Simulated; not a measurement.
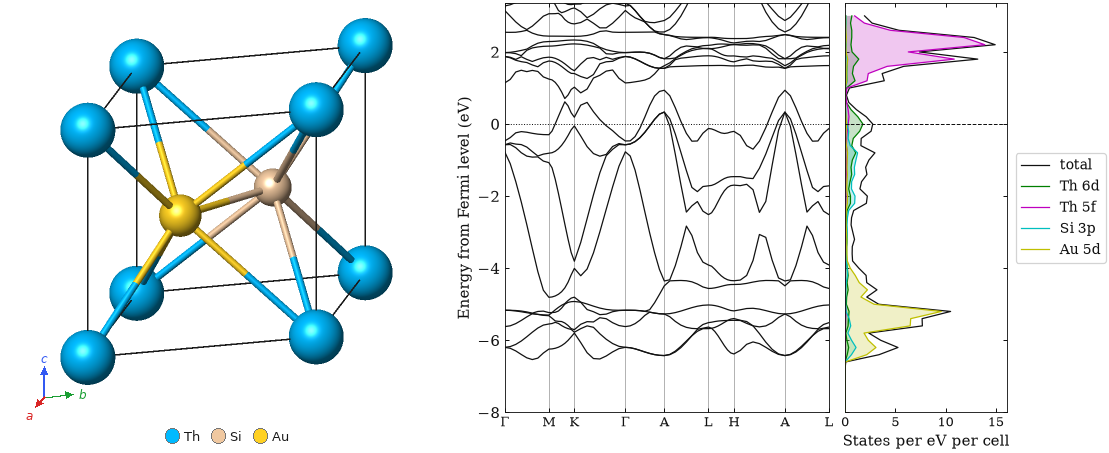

Band structure and density of states, beside the structure. Energies are counted from the Fermi level. The path runs straight from each named point to the next. The partial curves are projected on atomic shells.

The material is ThSiAu, space group P-6m2, 3 atoms in the cell.

Computed with an electronic-structure code: DFT, PBEsol, all-electron LAPW, scalar-relativistic, no spin polarisation, 9×9×8 k mesh, Fermi-Dirac smearing of 0.03 eV.

Is there a gap at the Fermi level?

Answer. A metal: 3 bands cross the Fermi level along this path.

Which states dominate at the Fermi level?

Answer. By projected weight, the states within 0.3 eV of the Fermi level are Th 6d (65 %) and Th 5f (15 %).

Spin-orbit coupling is left out, which matters for Th and Au.

Cost: a run of the calculation behind this (3 atoms in its input) took 2.8 min (wall time) on one thread (processor not recorded). The program was a development build.
